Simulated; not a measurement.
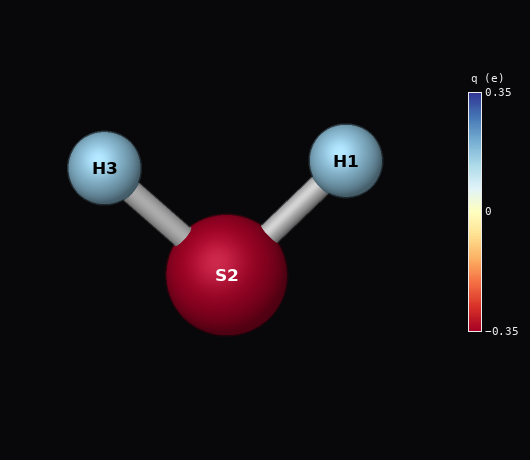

Atoms are coloured by their Mulliken charges. The computed structure is the end point of a PBE0-D4/def2-TZVP optimisation. Properties computed with RKS PBE0-D4/def2-TZVP.

List the Mulliken charges.

```json
{"atom": "H1", "value (e)": "0.17"}
{"atom": "S2", "value (e)": "−0.35"}
{"atom": "H3", "value (e)": "0.17"}
```

Mulliken values depend strongly on the basis set and can even reverse the polarity of a bond.

Run time: the PBE0-D4/def2-TZVP relaxation behind this (3 atoms in its input) took 1.2 s of wall time on 4 threads of Intel Xeon at 2.5 GHz. The host was shared, so the time is rough. The program was a development build.
